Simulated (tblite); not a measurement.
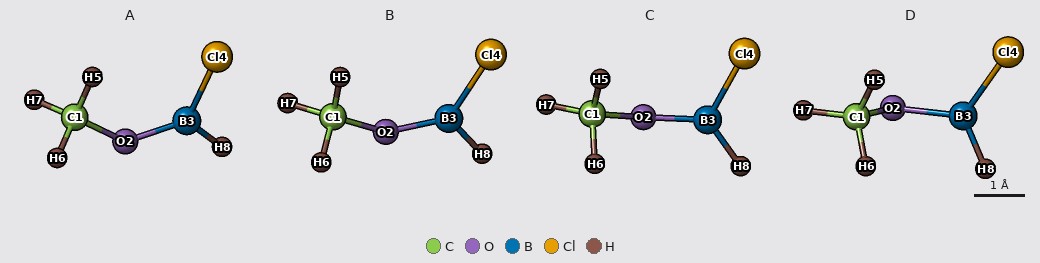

4 geometries from one relaxation of CH$_{4}$BClO, in shuffled order. A ball-and-stick model, seen at a tilt.

All numbers below come from GFN2-xTB geometry optimisation, gas phase (tblite 0.8.0). 

Order the frames from highest to lowest energy.

Answer. D, C, B, A. They are steps 0, 10, 15, 38, at +128.7 kJ/mol, +62.7 kJ/mol, +19.1 kJ/mol relative to the last. The atom that moves furthest after the best rigid fit is H8 (0.91 Å). Largest moves by element: H 0.91 Å, O 0.85 Å, Cl 0.25 Å, C 0.13 Å, B 0.12 Å. Among the contacts that change: O2–B3 1.478 → 1.315 Å, B3–Cl4 1.844 → 1.739 Å, C1–O2 1.390 → 1.413 Å, C1–H5 1.101 → 1.092 Å. Among the angles between lasting bonds that change: C1–O2–B3 106.6° → 127.2°, O2–C1–H5 107.0° → 111.5°. Among other motions, groups turn about O2–B3 by about 85°, C1–O2 by about 60°. Over 38 geometry steps the energy falls by 128.7 kJ/mol.

Run time: the GFN2-xTB geometry optimisation behind this (8 atoms in its input) needed 0.12 s on one thread of Intel Xeon Platinum 8488C, with a peak memory of 0.18 GiB. The host was shared with other jobs.
